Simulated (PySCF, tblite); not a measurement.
**C₃H₁₀GeNSi radical: geometry, infrared bands and EPR parameters**

Wanted: the infrared bands and EPR parameters of C₃H₁₀GeNSi radical (`[SiH2][NH][GeH2][CH]1CC1`), by calculation.

Programs: tblite 0.8.0 and PySCF 2.14.0, with density-fitted response routines of our own. Each step states its level of theory. These are calculated values for one molecule in the gas phase, unless marked as measured. Atoms are numbered from 0 throughout.

### 1 The starting structure

16 atoms, charge 0, multiplicity 2; geometry from: force field or distance geometry start.

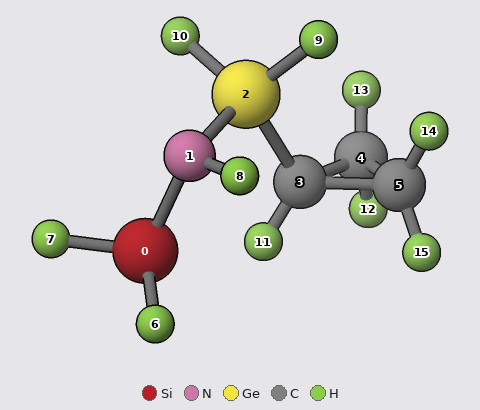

The starting geometry (silicon red, nitrogen pink, germanium yellow, carbon grey, hydrogen green), atoms numbered.

### 2 Relaxing the molecule with GFN2-xTB

What the job is given:

```
{"job": {"kind": "relax", "xc": "GFN2-xTB", "basis": "xTB"}, "charge": 0, "multiplicity": 2}
Si     2.375100     0.558000    -0.713100
N      2.048300    -0.645900     0.572000
Ge     0.332300    -1.291800     0.237000
C     -0.697500     0.242900    -0.362600
C     -2.173000     0.166100    -0.572500
C     -1.669100     0.726400     0.714700
H      3.122100     1.672100    -0.098000
H      3.281800    -0.036600    -1.706500
H      1.976800    -0.131900     1.495900
H     -0.231800    -1.777000     1.604400
H      0.396100    -2.437000    -0.790500
H     -0.152400     0.957400    -0.968400
H     -2.586400     0.948000    -1.253400
H     -2.629700    -0.826500    -0.639600
H     -1.829300     0.066600     1.585300
H     -1.571000     1.818200     0.883900
```

The run is started by

```console
$ OMP_NUM_THREADS=1 python probes_run.py task.json out
```

This one command runs all jobs of the session in turn.

Standard output:

```text
step      E/eV     max force
  0    -489.96677    1.636
  1    -490.11987    0.892
  2    -490.21471    0.861
  3    -490.27208    0.513
  4    -490.31451    0.443
  5    -490.34506    0.382
  6    -490.37410    0.503
  7    -490.39630    0.446
  8    -490.41273    0.305
  9    -490.42457    0.261
 10    -490.43381    0.247
 11    -490.44167    0.264
 12    -490.45056    0.239
 13    -490.46277    0.319
 14    -490.47614    0.276
 15    -490.48516    0.201
 16    -490.49054    0.175
 17    -490.49613    0.217
 18    -490.50275    0.284
 19    -490.50987    0.275
 20    -490.51611    0.188
 21    -490.52132    0.205
 22    -490.52639    0.152
 23    -490.53193    0.197
 24    -490.53647    0.163
 25    -490.53908    0.111
 26    -490.54080    0.103
 27    -490.54247    0.104
 28    -490.54448    0.136
 29    -490.54727    0.137
 30    -490.55077    0.166
 31    -490.55410    0.141
 32    -490.55669    0.113
 33    -490.55922    0.115
 34    -490.56235    0.171
 35    -490.56606    0.211
 36    -490.56948    0.158
 37    -490.57171    0.112
 38    -490.57321    0.100
 39    -490.57504    0.129
 40    -490.57747    0.155
 41    -490.58026    0.135
 42    -490.58253    0.089
 43    -490.58407    0.089
 44    -490.58525    0.086
 45    -490.58638    0.071
 46    -490.58740    0.072
 47    -490.58827    0.084
 48    -490.58903    0.079
 49    -490.58983    0.072
 50    -490.59086    0.085
 51    -490.59217    0.108
 52    -490.59354    0.118
 53    -490.59491    0.092
 54    -490.59625    0.091
 55    -490.59763    0.098
 56    -490.59897    0.093
 57    -490.60036    0.118
 58    -490.60183    0.122
 59    -490.60356    0.098
 60    -490.60515    0.085
 61    -490.60639    0.081
 62    -490.60723    0.067
 63    -490.60812    0.069
 64    -490.60904    0.079
 65    -490.61036    0.078
 66    -490.61136    0.068
 67    -490.61212    0.067
 68    -490.61276    0.060
 69    -490.61349    0.060
 70    -490.61430    0.058
 71    -490.61508    0.066
 72    -490.61570    0.059
 73    -490.61625    0.062
 74    -490.61681    0.057
 75    -490.61747    0.058
 76    -490.61797    0.057
 77    -490.61838    0.047
 78    -490.61873    0.046
 79    -490.61914    0.048
 80    -490.61965    0.058
 81    -490.62018    0.066
 82    -490.62054    0.050
 83    -490.62075    0.033
 84    -490.62089    0.030
 85    -490.62103    0.028
 86    -490.62115    0.025
 87    -490.62122    0.021
 88    -490.62126    0.015
 89    -490.62128    0.012
 90    -490.62130    0.010
 91    -490.62132    0.012
 92    -490.62134    0.014
 93    -490.62136    0.010
```

Step by step: (not every step is listed)

| step | energy from step 0 (eV) | largest force (eV/Å) |
| --- | --- | --- |
| 0 | 0.0000 | 1.6359 |
| 1 | -0.1531 | 0.8920 |
| 2 | -0.2479 | 0.8611 |
| 3 | -0.3053 | 0.5126 |
| 4 | -0.3477 | 0.4427 |
| 5 | -0.3783 | 0.3820 |
| 6 | -0.4073 | 0.5026 |
| 7 | -0.4295 | 0.4456 |
| 8 | -0.4460 | 0.3046 |
| 16 | -0.5238 | 0.1752 |
| 24 | -0.5697 | 0.1634 |
| 32 | -0.5899 | 0.1128 |
| 40 | -0.6107 | 0.1548 |
| 48 | -0.6223 | 0.0788 |
| 56 | -0.6322 | 0.0935 |
| 64 | -0.6423 | 0.0792 |
| 72 | -0.6489 | 0.0590 |
| 80 | -0.6529 | 0.0576 |
| 88 | -0.6545 | 0.0150 |
| 89 | -0.6545 | 0.0123 |
| 90 | -0.6545 | 0.0102 |
| 91 | -0.6546 | 0.0116 |
| 92 | -0.6546 | 0.0141 |
| 93 | -0.6546 | 0.0095 |

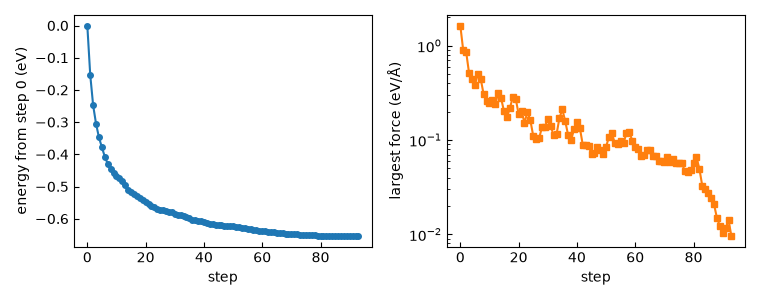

Energy and largest force along the relaxation.

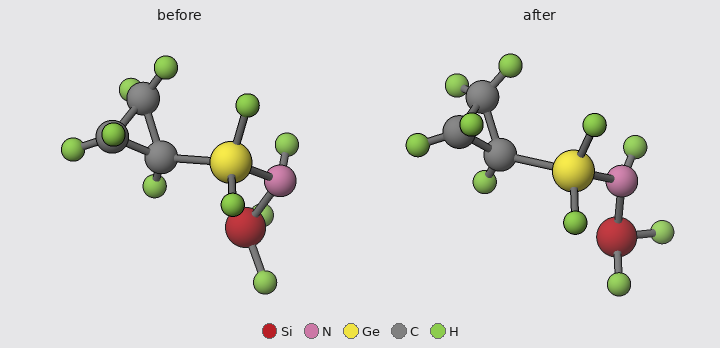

Before and after, at one scale.

Close pairs (by a distance rule), those that changed most:

| bond | before (Å) | after (Å) | change (Å) |
| --- | --- | --- | --- |
| Si0–N1 | 1.791 | 1.739 | -0.052 |
| N1–H8 | 1.060 | 1.008 | -0.051 |
| Ge2–H9 | 1.557 | 1.509 | -0.048 |
| N1–Ge2 | 1.864 | 1.820 | -0.044 |
| C4–H12 | 1.116 | 1.080 | -0.036 |
| Ge2–H10 | 1.540 | 1.504 | -0.035 |
| C5–H15 | 1.109 | 1.080 | -0.029 |
| C3–C5 | 1.529 | 1.501 | -0.028 |

The next job starts from the end point, and lists it.

### 3 Infrared spectrum with GFN2-xTB

What the job is given:

```
{"job": {"kind": "ir", "xc": "GFN2-xTB", "basis": "xTB"}, "charge": 0, "multiplicity": 2}
Si     2.997719     0.536667    -0.565996
N      2.003608    -0.315619     0.577987
Ge     0.396385    -1.002352     0.071224
C     -0.933642     0.372302    -0.356153
C     -2.383461    -0.001438    -0.455631
C     -1.907493     0.811936     0.698522
H      4.200371     0.916900     0.178329
H      3.236014    -0.396435    -1.666331
H      2.047968     0.039087     1.520813
H     -0.087316    -1.862931     1.212222
H      0.710265    -1.869985    -1.117115
H     -0.596156     1.145044    -1.038553
H     -2.986232     0.478914    -1.212553
H     -2.659394    -1.030111    -0.271526
H     -1.861245     0.332156     1.667216
H     -2.184991     1.854811     0.746135
```

Standard output:

```text
mode    cm-1     km/mol
  1      26.6      0.03
  2      38.8      0.10
  3      94.0      0.49
  4     141.1      1.98
  5     157.6      1.30
  6     214.8      0.35
  7     264.8     10.32
  8     406.5     71.05
  9     453.3     65.14
 10     510.5     27.46
 11     539.0     27.56
 12     599.9     62.48
 13     637.8     70.13
 14     678.4    292.23
 15     702.4    255.06
 16     722.6     66.11
 17     803.7    193.69
 18     810.0      8.35
 19     836.5     12.89
 20     886.6    207.54
 21     961.1      2.50
 22     988.5     16.75
 23    1011.9     21.29
 24    1066.3      0.66
 25    1071.5      0.48
 26    1107.7      1.02
 27    1121.5    161.92
 28    1156.4      0.09
 29    1223.7      3.79
 30    1326.7      8.10
 31    1442.6      0.04
 32    1485.3      1.00
 33    1915.1    298.98
 34    1985.3    466.40
 35    2220.2    184.46
 36    2243.5    548.81
 37    3007.1     41.84
 38    3053.1     21.53
 39    3067.5     21.88
 40    3075.5     25.17
 41    3088.5     73.44
 42    3444.9      1.55
```

Which atoms move in the most intense modes:

| cm⁻¹ | km/mol | atoms |
| --- | --- | --- |
| 678 | 292.2 | H9 39 %, H7 18 %, N1 17 %, H6 14 % |
| 702 | 255.1 | H10 68 %, H9 11 % |
| 804 | 193.7 | H10 43 %, H9 43 % |
| 887 | 207.5 | N1 55 %, Si0 25 %, H8 14 % |
| 1915 | 299.0 | H9 70 %, H10 29 % |
| 1985 | 466.4 | H10 70 %, H9 28 % |
| 2220 | 184.5 | H6 76 %, H7 22 % |
| 2244 | 548.8 | H7 75 %, H6 20 % |

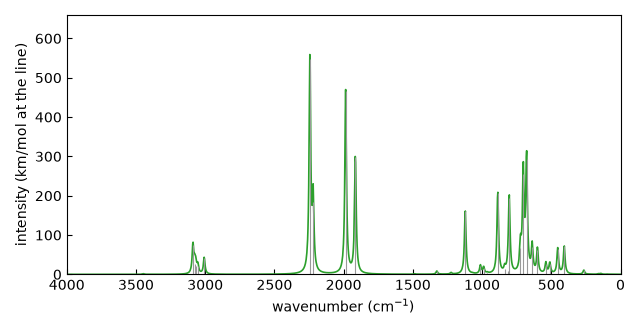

The infrared spectrum from these modes, unscaled. Lines are broadened to a width of 14 cm⁻¹ (Lorentzian).

### 4 g tensor and hyperfine couplings: B3LYP/def2-TZVP-core+pcH-1

Settings changed since step 3:

```diff
@@ -1,2 +1,2 @@
-{"job": {"kind": "ir", "xc": "GFN2-xTB", "basis": "xTB"}, "charge": 0, "multiplicity": 2}
+{"job": {"kind": "epr", "basis": "pcH-1"}, "charge": 0, "multiplicity": 2}
 Si     2.997719     0.536667    -0.565996
```

Level: UKS B3LYP, def2-TZVP-core on Ge, pcH-1 on C H N Si, non-relativistic, mean-field spin-orbit, GIAO.

Standard output:

```text
UKS, coarse grid
  cycle   1  E = -2541.48490487  |g| = 1.38e+00
  cycle   2  E = -2541.30751057  |g| = 1.09e+00
  cycle   3  E = -2541.52786883  |g| = 5.08e-01
  cycle   4  E = -2541.61009504  |g| = 1.61e-01
  cycle   5  E = -2541.61866994  |g| = 3.25e-02
  cycle   6  E = -2541.61910063  |g| = 8.72e-03
  cycle   7  E = -2541.61913575  |g| = 1.99e-03
  cycle   8  E = -2541.61913838  |g| = 7.82e-04
UKS, final grid
  cycle   1  E = -2541.61909610  |g| = 7.98e-04
  cycle   2  E = -2541.61909577  |g| = 1.19e-03
  cycle   3  E = -2541.61909642  |g| = 1.05e-04
  cycle   4  E = -2541.61909642  |g| = 5.85e-05
  cycle   5  E = -2541.61909642  |g| = 1.61e-05
E = -2541.61909642 Eh   <S^2> = 0.7520 (exact 0.7500)
g shifts (ppm)      1          2          3
  rmc          -147       -147       -147
  gc             20         18         23
  oz_so           6        469       1393
  total        -120        341       1270
hyperfine (MHz)  atom isotope    a_iso     a_fc   dipolar eigenvalues
    0  29Si    -488.41    -489.28   -142.18     70.61     71.58
    1   14N       6.10       6.09     -9.45     -9.16     18.61
    2  73Ge       1.02       1.05     -0.33     -0.04      0.37
    3   13C      -1.97      -1.97     -0.96     -0.12      1.08
    4   13C      -0.64      -0.64     -0.15     -0.08      0.23
    5   13C      -0.05      -0.05     -0.17     -0.17      0.34
    6    1H      83.87      83.86     -7.55      0.03      7.52
    7    1H     106.34     106.33     -7.72      0.40      7.32
    8    1H     -12.31     -12.34    -11.03     -2.88     13.91
    9    1H      -0.10      -0.10     -1.35     -1.09      2.44
   10    1H       1.44       1.44     -1.66     -1.27      2.93
   11    1H       1.22       1.22     -2.32     -1.48      3.80
   12    1H       0.70       0.70     -0.42     -0.40      0.82
   13    1H       0.60       0.60     -0.43     -0.39      0.83
   14    1H       0.42       0.42     -0.60     -0.53      1.14
   15    1H       0.26       0.26     -0.56     -0.52      1.07
```

Wall time 3.1 min (1 thread of Arm Neoverse V2, shared host); peak memory 1.3 GiB.

Principal g values 2.00220, 2.00266, 2.00359; g(iso) = 2.00282, against 2.00232 for a free electron.

Hyperfine couplings; where a row names several nuclei, a(iso) is their mean (it holds for fast rotation or exchange) and the dipolar term the largest among them:

| nuclei | isotope | a(iso) (MHz) | a(iso) (G, at g = 2.0023) | largest dipolar term (MHz) |
| --- | --- | --- | --- | --- |
| Si0 | 29Si | -488.4 | -174.3 | -142.2 |
| H6, H7 | 1H | 95.1 | 33.9 | -7.7 |
| H8 | 1H | -12.3 | -4.4 | 13.9 |
| N1 | 14N | 6.1 | 2.2 | 18.6 |
| C3 | 13C | -2.0 | -0.7 | 1.1 |
| H11 | 1H | 1.2 | 0.4 | 3.8 |
| Ge2 | 73Ge | 1.0 | 0.4 | 0.4 |
| H9, H10 | 1H | 0.7 | 0.2 | 2.9 |
| H13, H14 | 1H | 0.5 | 0.2 | 1.1 |
| H12, H15 | 1H | 0.5 | 0.2 | 1.1 |
| C4, C5 | 13C | -0.3 | -0.1 | 0.3 |

Mulliken spin populations:

Si0 0.79; N1 0.15; Ge2 -0.02; C3 0.01; C4 0.00; C5 0.00; H6 0.03; H7 0.04; H8 -0.01; H9 0.00; H10 0.00; H11 0.00; H12 0.00; H13 0.00; H14 0.00; H15 0.00

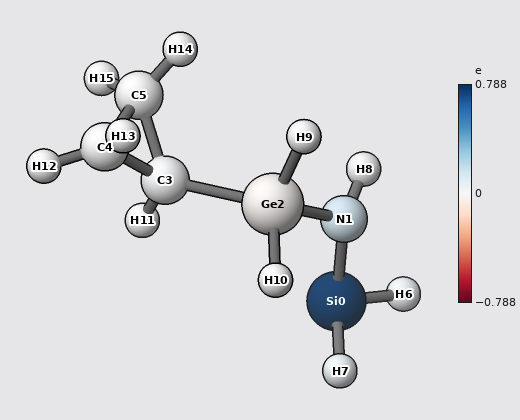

Mulliken spin populations, as colours on the atoms.

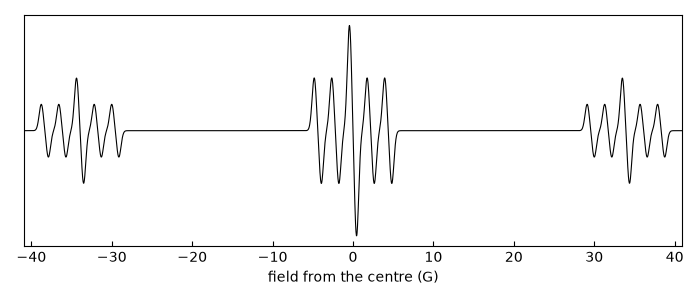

First-order isotropic spectrum (first derivative, main isotopes with spin only, couplings over 0.8 MHz, Gaussian width 0.3 G; couplings of the frozen geometry, rotation of groups not averaged beyond the rows shown).

Orbitals, density, ELF and potential are computed afterwards from the orbital file.

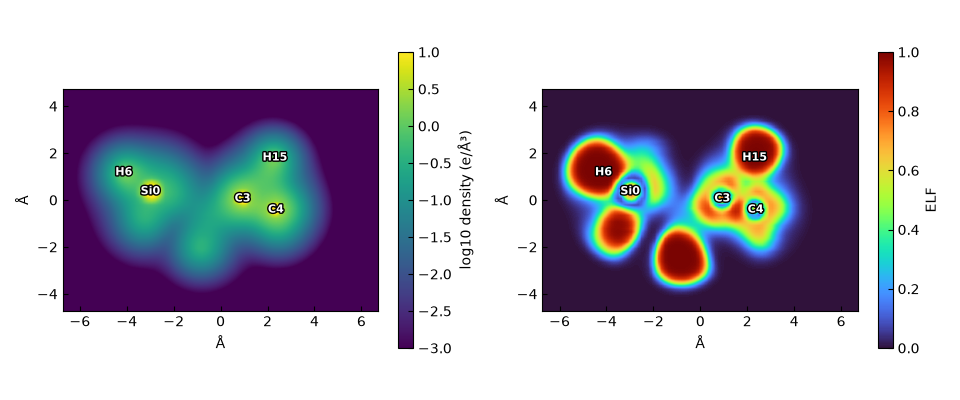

Density (left) and ELF (right) in a plane through or near 5 of the atoms.

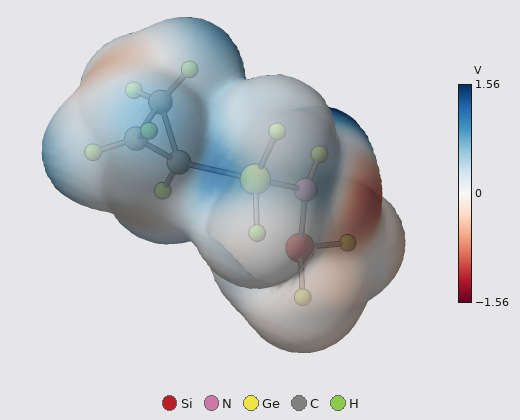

Electrostatic potential on the surface of density 0.002 e/bohr³; red is low, blue high. It runs from -0.80 V near N1 to 1.56 V near H8.

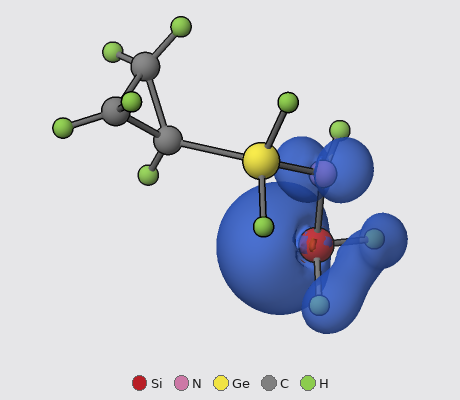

Spin density at ±0.02 e/Å³ (alpha excess blue, beta excess red).

### 5 Outcome

```
                                 quantity                    value
strongest single infrared mode (GFN2-xTB)    2244 cm⁻¹, 549 km/mol
             zero-point energy (GFN2-xTB)            72.3 kcal/mol
                           g(iso) (B3LYP)                  2.00282
                                     ⟨S²⟩       0.752 (exact 0.75)
       largest a(iso) (averaged by class)  29Si on Si0, -488.4 MHz
    surface potential, least and greatest       -0.80 V and 1.56 V
```

What this shows: Relaxing lowered the energy by 0.655 eV in 93 steps; the close pair that moved most is Si0–N1, from 1.791 to 1.739 Å. No mode is imaginary among the 42: a minimum at this level. The strongest single mode, at 2244 cm⁻¹, moves mainly H7. Unscaled tight-binding wavenumbers are off by several per cent, some by more. Its intensities can rank the bands wrongly. Most of the unpaired spin sits on Si0 (0.79 e). The isotropic g lies 0.5 ppt above the free-electron value. The hyperfine terms hold no scalar relativity, which the heavier nuclei need.
